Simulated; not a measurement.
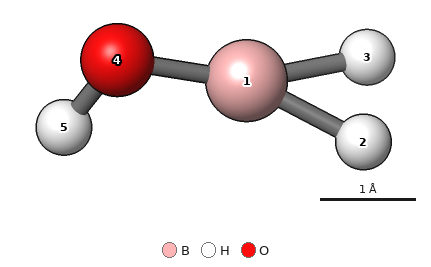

Figure 1. The starting structure (ball-and-stick view, seen at a tilt; atoms are numbered from 1 in the order of the input). Bond lengths as drawn: B–H 1.39 Å, B–O 1.41 Å and H–O 1.01 Å.

**Geometry relaxation, with input and output: BH3O**

- system: BH3O
- method: RKS B3LYP-D4/def2-TZVP

The input holds or restrains some coordinates. It belongs to a series of runs on one base structure; here: pulled along the bonds that form and break, towards end B. Figures and captions count atoms from 1; the log counts them from 0 in places.

## The input
```yaml
crystal:
  periodic: [false, false, false]
  atoms:
    - { symbol: B, position_ang: [0.0, 0.0, 0.0] }
    - { symbol: H, position_ang: [0.869, 0.0, 1.0849] }
    - { symbol: H, position_ang: [1.374, 0.0, 0.2102] }
    - { symbol: O, position_ang: [-1.2211, 0.0, -0.705] }
    - { symbol: H, position_ang: [-1.7308, -0.8467, -0.4965] }
basis:
  gaussian: { orbitals: def2-TZVP }
hamiltonian:
  xc: b3lyp
  dispersion: d4
relax:
  f_tol: 0.15
  max_steps: 25
  restrain:
    - { distance: [1, 2], at: 0.66, k: 30.0 }
    - { distance: [0, 1], at: 2.39, k: 30.0 }
    - { distance: [0, 2], at: 2.39, k: 30.0 }
```

Launched with:
```bash
dft run input.yaml --threads 1 --pin off --max-ram 2048MiB --backend cpu --events-out ev --progress --plain --runs-dir out
```

## What the program printed
```
The last accepted step is kept in [file] (removed where the run ends without a failure and the disk answers)
Engine: dft, x86_64-unknown-linux-gnu
Functional definition: B3LYP
  parameter a0 = 0.2
  parameter ax = 0.72
  parameter ac = 0.81
  exchange = (1 - a0 - ax)*slater_x + ax*b88_x + a0*exact_x
  correlation = (1 - ac)*vwn_rpa_c + ac*lyp_c
452 factors; their error is unknown
mean field evaluation 1: about -2764.9938 eV, gradient 4.8e1 eV
mean field evaluation 2: about -2753.5479 eV, gradient 9.2e1 eV
mean field evaluation 4: about -2768.8456 eV, gradient 1.9e0 eV
mean field evaluation 8: about -2768.8558 eV, gradient 2.5e-2 eV
mean field evaluation 16: about -2768.8528 eV, gradient 1.4e-4 eV
mean field -2768.85279210 eV, -101.7534633138 hartree, gradient 4.2e-5 eV, S^2 0.000000; 0 other end points of the search recorded, 0 dependent functions left out
the calculation of the forces begins
reference -2768.85300246 eV, -101.7534710443 hartree; 8, 8 occupied and 72, 72 virtual orbitals, 452 factors
relax step   1: F+E_penalty+E_count = -2768.91304774 eV  Δ(F+E_penalty+E_count) = +0.000e0 eV  max|allowed force component| = 5.552e0 eV/Å  E_restraint = 31.83731695 eV  max|allowed force component, restraints' pulls added| = 4.418e1 eV/Å  Δτ_max = 0.0000 Å  (28 SCF iters, accepted)
  distance H 1 - H 2 = 1.0100 Å
  distance B 0 - H 1 = 1.3900 Å
  distance B 0 - H 2 = 1.3900 Å
these checks for a lower state are left out or cut short: starts, cluster_reference, orbital_swaps, neighbouring_geometries, increment
452 factors; their error is unknown
mean field -2766.39520410 eV, -101.6631486208 hartree, gradient 1.4e-5 eV, S^2 0.000000; 0 other end points of the search recorded, 0 dependent functions left out
[... from here on the field's lines of each further geometry are left out, up to the last ...]
relax step   2: F+E_penalty+E_count = -2766.48162320 eV  Δ(F+E_penalty+E_count) = +2.431e0 eV  max|allowed force component| = 1.019e1 eV/Å  E_restraint = 16.38930464 eV  max|allowed force component, restraints' pulls added| = 2.433e1 eV/Å  Δτ_max = 0.1919 Å  (42 SCF iters, accepted)
relax step   3: F+E_penalty+E_count = -2769.66205397 eV  Δ(F+E_penalty+E_count) = -3.180e0 eV  max|allowed force component| = 4.898e0 eV/Å  E_restraint = 4.74495872 eV  max|allowed force component, restraints' pulls added| = 1.529e1 eV/Å  Δτ_max = 0.1947 Å  (39 SCF iters, accepted)
relax step   4: F+E_penalty+E_count = -2770.06423466 eV  Δ(F+E_penalty+E_count) = -4.022e-1 eV  max|allowed force component| = 1.064e1 eV/Å  E_restraint = 0.15907249 eV  max|allowed force component, restraints' pulls added| = 1.064e1 eV/Å  Δτ_max = 0.1912 Å  (32 SCF iters, accepted)
relax step   5: F+E_penalty+E_count = -2771.14912925 eV  Δ(F+E_penalty+E_count) = -1.085e0 eV  max|allowed force component| = 3.134e0 eV/Å  E_restraint = 0.09466822 eV  max|allowed force component, restraints' pulls added| = 2.276e0 eV/Å  Δτ_max = 0.1948 Å  (32 SCF iters, accepted)
relax step   6: F+E_penalty+E_count = -2771.21399048 eV  Δ(F+E_penalty+E_count) = -6.486e-2 eV  max|allowed force component| = 2.094e0 eV/Å  E_restraint = 0.04844446 eV  max|allowed force component, restraints' pulls added| = 1.636e0 eV/Å  Δτ_max = 0.1515 Å  (28 SCF iters, accepted)
relax step   7: F+E_penalty+E_count = -2771.20846685 eV  Δ(F+E_penalty+E_count) = +5.524e-3 eV  max|allowed force component| = 2.042e0 eV/Å  E_restraint = 0.01578286 eV  max|allowed force component, restraints' pulls added| = 1.147e0 eV/Å  Δτ_max = 0.0728 Å  (28 SCF iters, accepted)
relax step   8: F+E_penalty+E_count = -2771.26035921 eV  Δ(F+E_penalty+E_count) = -5.189e-2 eV  max|allowed force component| = 1.908e0 eV/Å  E_restraint = 0.01951801 eV  max|allowed force component, restraints' pulls added| = 8.332e-1 eV/Å  Δτ_max = 0.0939 Å  (28 SCF iters, accepted)
relax step   9: F+E_penalty+E_count = -2771.36741404 eV  Δ(F+E_penalty+E_count) = -1.071e-1 eV  max|allowed force component| = 1.490e0 eV/Å  E_restraint = 0.04313178 eV  max|allowed force component, restraints' pulls added| = 6.671e-1 eV/Å  Δτ_max = 0.2000 Å  (31 SCF iters, accepted)
relax step  10: F+E_penalty+E_count = -2771.47790827 eV  Δ(F+E_penalty+E_count) = -1.105e-1 eV  max|allowed force component| = 1.337e0 eV/Å  E_restraint = 0.05476729 eV  max|allowed force component, restraints' pulls added| = 8.790e-1 eV/Å  Δτ_max = 0.2000 Å  (32 SCF iters, accepted)
relax step  11: F+E_penalty+E_count = -2771.56281015 eV  Δ(F+E_penalty+E_count) = -8.490e-2 eV  max|allowed force component| = 1.258e0 eV/Å  E_restraint = 0.04253276 eV  max|allowed force component, restraints' pulls added| = 3.625e-1 eV/Å  Δτ_max = 0.2000 Å  (32 SCF iters, accepted)
relax step  12: F+E_penalty+E_count = -2771.57354328 eV  Δ(F+E_penalty+E_count) = -1.073e-2 eV  max|allowed force component| = 1.642e0 eV/Å  E_restraint = 0.02561655 eV  max|allowed force component, restraints' pulls added| = 5.286e-1 eV/Å  Δτ_max = 0.1496 Å  (27 SCF iters, accepted)
relax step  13: F+E_penalty+E_count = -2771.49599078 eV  Δ(F+E_penalty+E_count) = +7.755e-2 eV  max|allowed force component| = 1.748e0 eV/Å  E_restraint = 0.42858365 eV  max|allowed force component, restraints' pulls added| = 5.601e0 eV/Å  Δτ_max = 0.1954 Å  (33 SCF iters, rejected (line search))
relax step  14: F+E_penalty+E_count = -2771.58814213 eV  Δ(F+E_penalty+E_count) = -1.460e-2 eV  max|allowed force component| = 1.477e0 eV/Å  E_restraint = 0.03156474 eV  max|allowed force component, restraints' pulls added| = 1.958e-1 eV/Å  Δτ_max = 0.0893 Å  (28 SCF iters, accepted)
relax step  15: F+E_penalty+E_count = -2771.58696401 eV  Δ(F+E_penalty+E_count) = +1.178e-3 eV  max|allowed force component| = 1.353e0 eV/Å  E_restraint = 0.03478595 eV  max|allowed force component, restraints' pulls added| = 1.011e0 eV/Å  Δτ_max = 0.0990 Å  (28 SCF iters, rejected (line search))
relax step  16: F+E_penalty+E_count = -2771.59710108 eV  Δ(F+E_penalty+E_count) = -8.959e-3 eV  max|allowed force component| = 1.369e0 eV/Å  E_restraint = 0.03348443 eV  max|allowed force component, restraints' pulls added| = 9.165e-2 eV/Å  Δτ_max = 0.0495 Å  (28 SCF iters, accepted)
relax step  17: F+E_penalty+E_count = -2771.60871053 eV  Δ(F+E_penalty+E_count) = -1.161e-2 eV  max|allowed force component| = 1.159e0 eV/Å  E_restraint = 0.03951453 eV  max|allowed force component, restraints' pulls added| = 1.960e-1 eV/Å  Δτ_max = 0.0495 Å  (28 SCF iters, accepted)
relax step  18: F+E_penalty+E_count = -2771.61576344 eV  Δ(F+E_penalty+E_count) = -7.053e-3 eV  max|allowed force component| = 1.137e0 eV/Å  E_restraint = 0.03763780 eV  max|allowed force component, restraints' pulls added| = 1.022e-1 eV/Å  Δτ_max = 0.0750 Å  (28 SCF iters, accepted)
relax step  19: F+E_penalty+E_count = -2771.61279138 eV  Δ(F+E_penalty+E_count) = +2.972e-3 eV  max|allowed force component| = 1.061e0 eV/Å  E_restraint = 0.03882418 eV  max|allowed force component, restraints' pulls added| = 8.226e-1 eV/Å  Δτ_max = 0.1097 Å  (28 SCF iters, rejected (line search))
the calculation of the forces begins
reference -2771.55338308 eV, -101.8527082018 hartree; 8, 8 occupied and 72, 72 virtual orbitals, 452 factors
relax step  20: F+E_penalty+E_count = -2771.61802173 eV  Δ(F+E_penalty+E_count) = -2.258e-3 eV  max|allowed force component| = 1.149e0 eV/Å  E_restraint = 0.03600590 eV  max|allowed force component, restraints' pulls added| = 5.346e-2 eV/Å  Δτ_max = 0.0535 Å  (28 SCF iters, accepted)
  distance H 1 - H 2 = 0.7073 Å
  distance B 0 - H 1 = 2.3957 Å
  distance B 0 - H 2 = 2.4013 Å
```

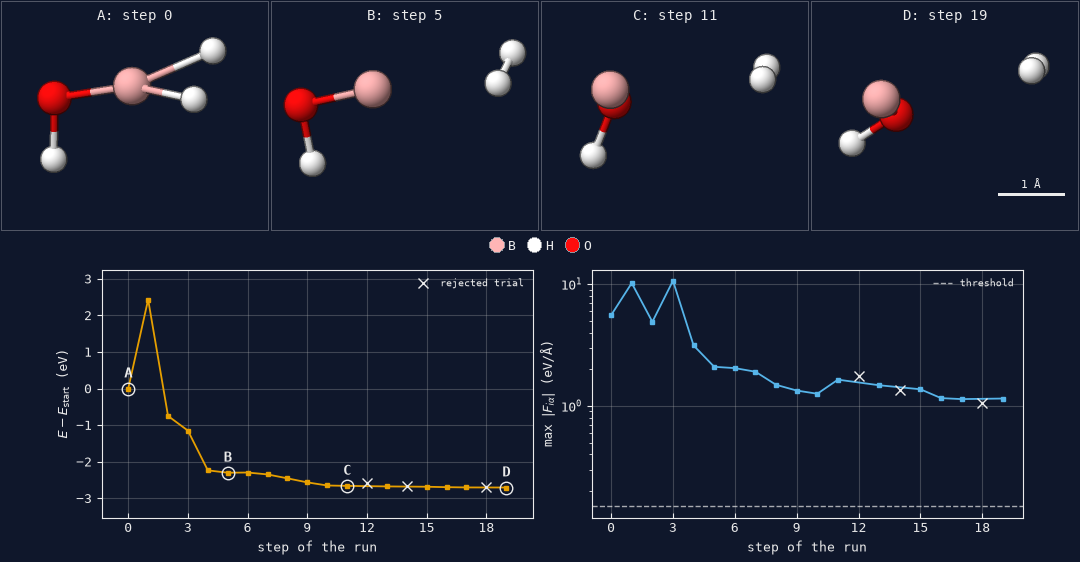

Figure 2. Frames of the restrained relaxation (ball-and-stick view, seen at a tilt) above the curves, on which the letters mark them (the first geometry is step 0 here and step 1 in the log).

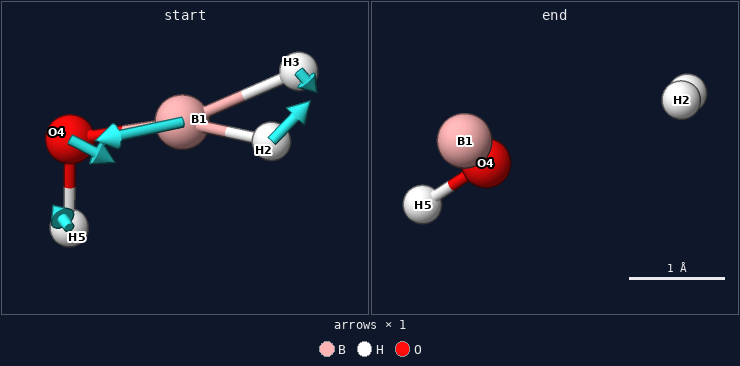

Figure 3. Before (left) and after (right) the restrained relaxation, at one scale (ball-and-stick view, seen at a tilt). The teal arrows give the displacements, at true length. Over 19 geometry steps the energy falls by 2.705 eV. The largest force component goes from 5.6 to 1.1 eV/Å. The line search rejected the trial steps at points 12, 14, 18 (counted from 0) and went back. The largest move after the best rigid fit is that of B1, 1.03 Å. Largest moves by element: B 1.03 Å, H 0.60 Å, O 0.55 Å. Distances before and after: B1–H2 1.390 → 2.396 Å, H2–H3 1.010 → 0.707 Å, B1–O4 1.410 → 1.304 Å, O4–H5 1.010 → 0.967 Å. New bonds form: H2–H3 (1.01 → 0.71 Å). Among the angles that change: B1–O4–H5 109.5° → 120.4°. (Atoms are counted from 1 in the order of the input.)

```
452 factors; their error is unknown
mean field -2771.55317283 eV, -101.8527004754 hartree, gradient 5.7e-5 eV, S^2 0.000000; 1 other end points of the search recorded, 0 dependent functions left out
the calculation of the forces begins
reference -2771.55338308 eV, -101.8527082018 hartree; 8, 8 occupied and 72, 72 virtual orbitals, 452 factors
Total energy: -2771.61823198 eV, -101.8550913549 hartree
Atom 0 at    -0.822304     0.570389     0.201039 Å, force    -0.468192     0.100024    -0.106800 eV/Å
Atom 1 at     1.412781     0.137191     0.946843 Å, force     0.175595     0.835920     1.149299 eV/Å
Atom 2 at     1.410004    -0.294860     0.386817 Å, force     0.305627    -0.978255    -1.071269 eV/Å
Atom 3 at    -0.921884    -0.481294    -0.563667 Å, force    -0.038579     0.025255     0.046296 eV/Å
Atom 4 at    -1.787497    -0.778126    -0.877432 Å, force     0.025549     0.017056    -0.017526 eV/Å
Dipole moment:    -0.271291    -0.409128    -0.298679 e Å
```

## Trajectory as extended XYZ (Å, eV, eV/Å), 20 frames, from step=1 to step=20
```
5
Properties=species:S:1:pos:R:3:forces:R:3 step=1 energy=-2768.91305
B     0.0000    0.0000    0.0000    4.2346   0.0487   2.4352
H     0.8690    0.0000    1.0849   -5.1501  -0.6063   2.1867
H     1.3740    0.0000    0.2102   -0.8323   0.6711  -5.5517
O    -1.2211    0.0000   -0.7050    1.2114  -2.0522   0.8914
H    -1.7308   -0.8467   -0.4965    0.5364   1.9386   0.0383
5
Properties=species:S:1:pos:R:3:forces:R:3 step=2 energy=-2766.48162
B    -0.1655    0.0032   -0.0971   10.1868   0.6844   5.2114
H     0.9812   -0.0066    1.1506   -4.6766  -0.8898   1.0160
H     1.4862    0.0075    0.2747   -1.9128   0.8844  -4.5051
O    -1.2724   -0.0104   -0.7398   -2.8304  -1.6857  -1.8334
H    -1.7385   -0.8404   -0.4948   -0.7670   1.0067   0.1112
5
Properties=species:S:1:pos:R:3:forces:R:3 step=3 energy=-2769.66205
B    -0.3213    0.0317   -0.2104    2.9057   0.9830   1.2460
H     1.1568   -0.0290    1.1889    3.5132   0.1986  -2.4321
H     1.6026    0.0269    0.4129   -0.4260  -0.3006   4.2939
O    -1.3665   -0.0363   -0.8080   -4.8979   0.1822  -3.1817
H    -1.7806   -0.8401   -0.4898   -1.0949  -1.0633   0.0740
5
Properties=species:S:1:pos:R:3:forces:R:3 step=4 energy=-2770.06423
B    -0.4610    0.0608   -0.3042   10.4292   1.7802   5.3118
H     1.3368   -0.0192    1.1607   -1.0600  -0.1678   3.3862
H     1.6729    0.0081    0.5897    2.4222   0.1120  -2.5659
O    -1.4588   -0.0355   -0.8562  -10.6378  -0.5850  -6.2030
H    -1.7988   -0.8610   -0.4964   -1.1536  -1.1392   0.0710
5
Properties=species:S:1:pos:R:3:forces:R:3 step=5 energy=-2771.14913
B    -0.4173    0.1660   -0.3301   -3.1339   0.0871  -1.9137
H     1.4310    0.0053    1.2433   -0.0661  -0.0069   1.2034
H     1.8060   -0.0281    0.6403    1.0199  -0.1077  -0.5873
O    -1.6371   -0.0497   -0.9334    2.2759  -1.0968   2.0662
H    -1.8915   -0.9403   -0.5265   -0.0958   1.1245  -0.7687
5
Properties=species:S:1:pos:R:3:forces:R:3 step=6 energy=-2771.21399
B    -0.4338    0.0405   -0.2467   -2.0937   0.3174  -1.3861
H     1.4641    0.0805    1.2366    0.1020   0.1476   1.1404
H     1.8042   -0.0344    0.6214    1.0075  -0.1631  -0.5100
O    -1.5994   -0.0373   -0.9021    1.6364   0.1188   0.9068
H    -1.9440   -0.8960   -0.6156   -0.6521  -0.4207  -0.1510
5
Properties=species:S:1:pos:R:3:forces:R:3 step=7 energy=-2771.20847
B    -0.4628    0.0521   -0.1902   -1.5654   0.3034  -1.0540
H     1.4771    0.0520    1.2221   -0.3632   0.1537   2.0421
H     1.7948   -0.0050    0.6120    1.5022  -0.1821  -1.4736
O    -1.5452   -0.0653   -0.9418    0.8103  -0.2932   0.8005
H    -1.9727   -0.8805   -0.6085   -0.3838   0.0182  -0.3149
5
Properties=species:S:1:pos:R:3:forces:R:3 step=8 energy=-2771.26036
B    -0.5054    0.0806   -0.1116   -1.1494   0.3272  -0.6044
H     1.4997    0.0839    1.2107   -0.2443   0.3157   1.9082
H     1.7852   -0.0406    0.5919    1.3778  -0.3714  -1.4373
O    -1.4947   -0.0938   -0.9512    0.2766  -0.3059   0.4366
H    -1.9937   -0.8768   -0.6462   -0.2607   0.0345  -0.3032
5
Properties=species:S:1:pos:R:3:forces:R:3 step=9 energy=-2771.36741
B    -0.5867    0.2345   -0.0130   -1.3079   0.2534  -0.7041
H     1.4974    0.0492    1.1893   -0.0863   0.1786   1.4895
H     1.7422   -0.0673    0.5410    1.0611  -0.3435  -1.1995
O    -1.3944   -0.1713   -0.9709    0.4711  -0.0602   0.6671
H    -1.9674   -0.8918   -0.6529   -0.1380  -0.0284  -0.2530
5
Properties=species:S:1:pos:R:3:forces:R:3 step=10 energy=-2771.47791
B    -0.6630    0.3904    0.0863   -1.3367  -0.1112  -0.8920
H     1.4573    0.0150    1.1447    0.0317   0.0723   0.9612
H     1.6672   -0.0975    0.4697    0.7453  -0.2974  -0.8207
O    -1.2445   -0.2498   -0.9179    0.4791   0.2610   0.8790
H    -1.9259   -0.9048   -0.6891    0.0806   0.0754  -0.1275
5
Properties=species:S:1:pos:R:3:forces:R:3 step=11 energy=-2771.56281
B    -0.7568    0.5587    0.1243   -0.7245   0.1085  -0.3413
H     1.3627   -0.0394    1.0681   -0.0695   0.1466   1.2582
H     1.5279   -0.1557    0.3878    0.6544  -0.3652  -1.1743
O    -1.0688   -0.2836   -0.8285    0.1187   0.1114   0.3625
H    -1.7739   -0.9268   -0.6581    0.0210  -0.0013  -0.1050
5
Properties=species:S:1:pos:R:3:forces:R:3 step=12 energy=-2771.57354
B    -0.8022    0.6125    0.1669   -0.5924   0.1427  -0.1854
H     1.3639    0.0271    1.0057    0.0510   0.6877   1.6423
H     1.4252   -0.2635    0.3729    0.4961  -0.8852  -1.5580
O    -0.9920   -0.2870   -0.7582    0.1147   0.1005   0.1448
H    -1.7038   -0.9358   -0.6937   -0.0695  -0.0457  -0.0437
5
Properties=species:S:1:pos:R:3:forces:R:3 step=13 energy=-2771.49599 accepted=F
B    -0.8453    0.6165    0.2420   -0.5581   0.0108  -0.2188
H     1.4262    0.1890    0.9311   -0.0904  -1.7479  -1.4375
H     1.3234   -0.4291    0.3928    0.6431   1.5830   1.5345
O    -0.9233   -0.2998   -0.6845   -0.9365  -0.7286  -0.0357
H    -1.6900   -0.9234   -0.7878    0.9420   0.8827   0.1575
5
Properties=species:S:1:pos:R:3:forces:R:3 step=14 energy=-2771.58814
B    -0.8131    0.6245    0.1678   -0.5475   0.0168  -0.2452
H     1.3503    0.0158    1.0017    0.0593   0.5369   1.4772
H     1.4186   -0.2440    0.3512    0.4794  -0.7072  -1.3819
O    -0.9391   -0.3378   -0.7072   -0.1055   0.0397   0.1947
H    -1.7257   -0.9052   -0.7199    0.1144   0.1139  -0.0448
5
Properties=species:S:1:pos:R:3:forces:R:3 step=15 energy=-2771.58696 accepted=F
B    -0.8127    0.6056    0.1713   -0.5109   0.0258  -0.1894
H     1.3625    0.0356    1.0000    0.0634   0.5032   1.3529
H     1.4307   -0.2276    0.3476    0.4572  -0.6509  -1.2600
O    -0.9055   -0.4087   -0.6468   -1.0115  -0.4173  -0.0147
H    -1.7839   -0.8515   -0.7784    1.0018   0.5392   0.1113
5
Properties=species:S:1:pos:R:3:forces:R:3 step=16 energy=-2771.59710
B    -0.8148    0.6054    0.1776   -0.5214   0.1303  -0.1299
H     1.3698    0.0504    0.9929    0.0973   0.6200   1.3693
H     1.4181   -0.2594    0.3611    0.4296  -0.7828  -1.2820
O    -0.9322   -0.3649   -0.6845   -0.0425  -0.0186   0.0873
H    -1.7498   -0.8782   -0.7536    0.0370   0.0511  -0.0447
5
Properties=species:S:1:pos:R:3:forces:R:3 step=17 energy=-2771.60871
B    -0.8224    0.5972    0.1884   -0.4882   0.1381  -0.1027
H     1.3824    0.0816    0.9767    0.1467   0.6349   1.1588
H     1.4068   -0.2789    0.3663    0.3687  -0.7849  -1.0719
O    -0.9145   -0.3959   -0.6502   -0.1960  -0.1031   0.0360
H    -1.7613   -0.8506   -0.7876    0.1688   0.1150  -0.0202
5
Properties=species:S:1:pos:R:3:forces:R:3 step=18 energy=-2771.61576
B    -0.8199    0.5769    0.1985   -0.4891   0.1574  -0.0751
H     1.4067    0.1217    0.9590    0.1675   0.7670   1.1372
H     1.4113   -0.2917    0.3839    0.3262  -0.9144  -1.0597
O    -0.9214   -0.4447   -0.6027   -0.0913  -0.0736   0.0003
H    -1.7856   -0.8089   -0.8450    0.0868   0.0637  -0.0028
5
Properties=species:S:1:pos:R:3:forces:R:3 step=19 energy=-2771.61279 accepted=F
B    -0.8247    0.5716    0.2062   -0.4720   0.0415  -0.1384
H     1.4197    0.1509    0.9338    0.1966   0.8211   1.0608
H     1.4056   -0.3004    0.3870    0.2816  -0.9590  -0.9768
O    -0.9208   -0.5119   -0.5160   -0.8226  -0.1529  -0.3216
H    -1.7888   -0.7570   -0.9175    0.8164   0.2493   0.3761
5
Properties=species:S:1:pos:R:3:forces:R:3 step=20 energy=-2771.61802
B    -0.8223    0.5704    0.2010   -0.4682   0.1000  -0.1068
H     1.4128    0.1372    0.9468    0.1756   0.8359   1.1493
H     1.4100   -0.2949    0.3868    0.3056  -0.9783  -1.0713
O    -0.9219   -0.4813   -0.5637   -0.0386   0.0253   0.0463
H    -1.7875   -0.7781   -0.8774    0.0255   0.0171  -0.0175
```

## Results in brief

```json
{"quantity": "outcome", "value": "converged under the restraints of the input"}
{"quantity": "total energy", "value": "−2771.6182 eV"}
{"quantity": "mean-field energy", "value": "−2771.5534 eV"}
{"quantity": "largest force (length of the vector) at the end, held atoms and coordinates included", "value": "1.483 eV/Å"}
{"quantity": "hardware", "value": "1 thread of Intel Xeon (Granite Rapids), 32 GiB of memory available, shared host"}
{"quantity": "wall time", "value": "11 s"}
{"quantity": "peak memory", "value": "0.13 GiB"}
```
